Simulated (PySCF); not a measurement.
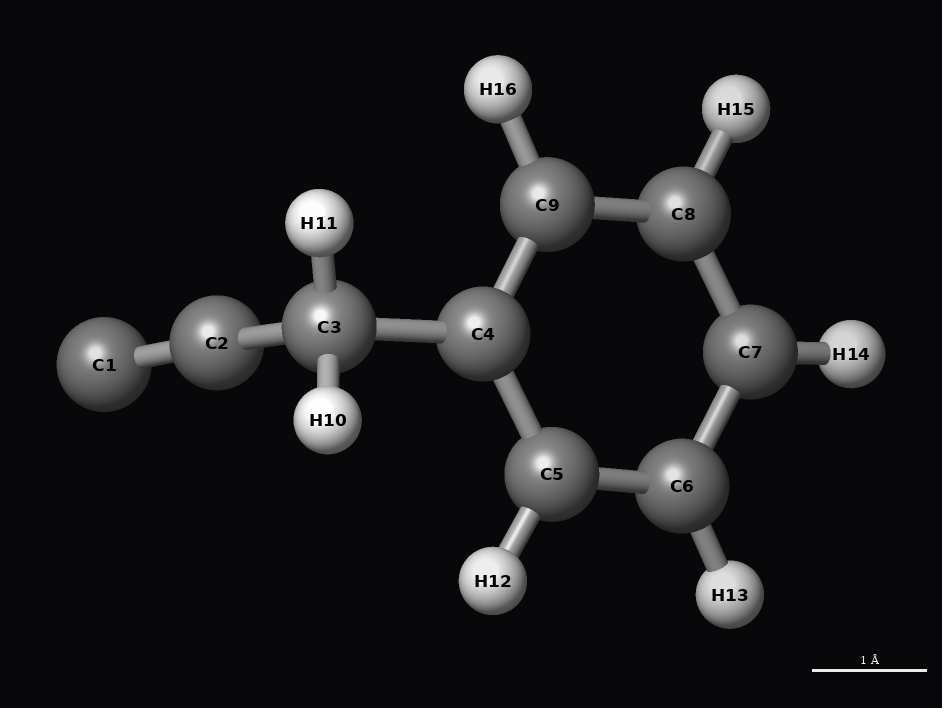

Orthographic view with a scale bar. Charge −1, singlet. Geometry: a frame of a GFN2-xTB molecular-dynamics simulation, not a minimum.

Reconstruct the coordinates (Å) as seen: x to the right, y up, z towards the viewer, origin at the mean of the atomic positions.

```xyz
16
C9H7
C   -3.65  -0.20  -0.66
C   -2.65  -0.01   0.05
C   -1.67   0.13   1.21
C   -0.32   0.07   0.53
C    0.29  -1.16   0.24
C    1.43  -1.27  -0.53
C    2.03  -0.09  -0.99
C    1.45   1.12  -0.72
C    0.25   1.21   0.03
H   -1.68  -0.69   1.94
H   -1.75   1.04   1.75
H   -0.23  -2.10   0.57
H    1.85  -2.22  -0.86
H    2.92  -0.11  -1.58
H    1.91   2.05  -1.13
H   -0.18   2.22   0.15
```

Cost: the PBE0/pcSseg-1 NMR shielding run behind this (16 atoms in its input) took 61 s of wall time on one thread (processor not recorded).
